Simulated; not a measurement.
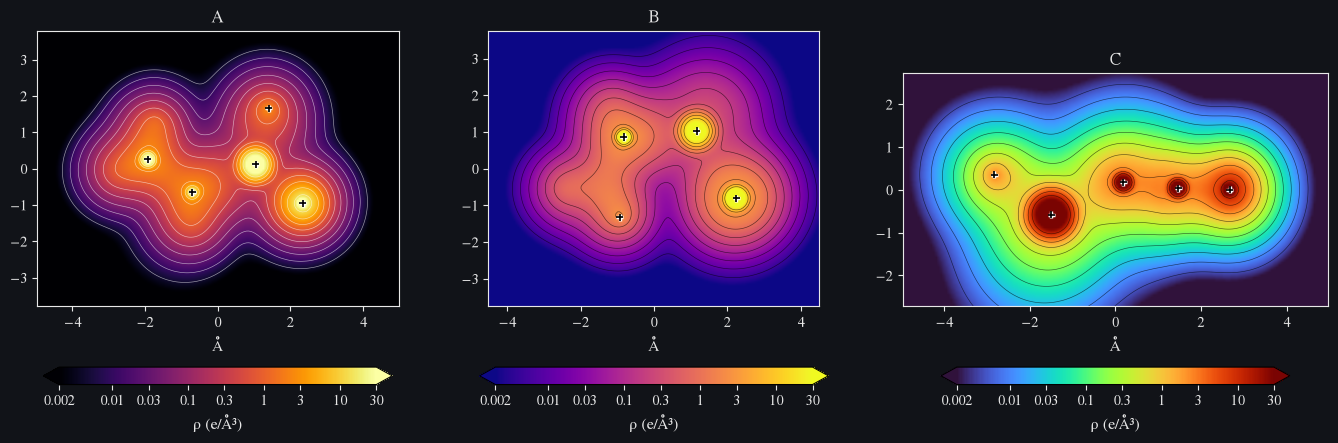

The total electron density of 3 systems, each on a plane through atoms (crosses mark nuclei in the plane).

Level of theory: isolated molecule in a Gaussian basis; Kohn-Sham density functional theory, functional PBE0.

System 1: C2H5AlFGa, the plane of atoms F4, Al3 and H10. Geometry: PBE0-D3(BJ)/pcseg-1.

```xyz
10

C     0.5002   -1.8193    0.0756
C     0.2047   -0.4337   -0.5239
Al   -1.5018   -0.1531   -1.3500
F    -1.8893    1.4332   -1.7642
Ga    1.8738    0.0188   -1.6753
H     1.5779   -2.0662    0.1306
H     0.1238   -1.9169    1.1023
H     0.0381   -2.6253   -0.5102
H     0.3413    0.3783    0.2204
H    -2.5241   -1.2718   -1.8197
```

System 2: C2H5AlCl (doublet), the plane of atoms C2, Al3 and Cl4. Geometry: PBE0-D3(BJ)/def2-SVP.

```xyz
9

C     2.1778   -0.0008    0.4666
C     0.6890   -0.3135    0.5875
Al    0.2640   -2.1029    1.3365
Cl    1.8323   -3.5453    1.2478
H     2.3488    0.9724   -0.0237
H     2.6685    0.0430    1.4516
H     2.7105   -0.7651   -0.1194
H     0.1560    0.4450    1.1871
H     0.1952   -0.2993   -0.4033
```

System 3: C2HGaO (SMILES [O-]C#[C][GaH]) (charge −1, doublet), the molecular plane. Geometry: r2SCAN-D4/def2-SVPD.

| atom | x (Å) | y (Å) | z (Å) |
| --- | --- | --- | --- |
| C | -0.7839 | -1.3422 | 2.3179 |
| C | -0.1700 | -1.4136 | 1.1916 |
| Ga | -0.0296 | -0.9272 | -0.5859 |
| O | -1.2979 | -1.3317 | 3.4109 |
| H | 1.1750 | -1.4918 | -1.5108 |

Which map belongs to which system?

Answer. Panel A is system 1, C2H5AlFGa: the plane holds C, Al, F and H. C–C (1.54 Å): ρ at the midpoint is about 1.5 e/Å³. Panel B is system 2, C2H5AlCl: the plane holds C, Al, Cl and H. C–Al (1.99 Å): the density is about 0.68 e/Å³ at the midpoint. Panel C is system 3, C2HGaO: the plane holds C, Ga, O and H. C–O (1.21 Å): ρ is about 3.3 e/Å³ halfway.

Timing: 3 timed runs behind this (inputs of 5 to 10 atoms) took 8.4 to 11 s of wall time each, on 2 threads of Arm Neoverse V1 or Arm Neoverse V2. Launch command: `dft run input.yaml --threads 2 --pin off --max-ram 4350MiB --events-out events.jsonl --progress --plain --runs-dir runs`. The hosts were shared, so the times are rough. The program was a development build.
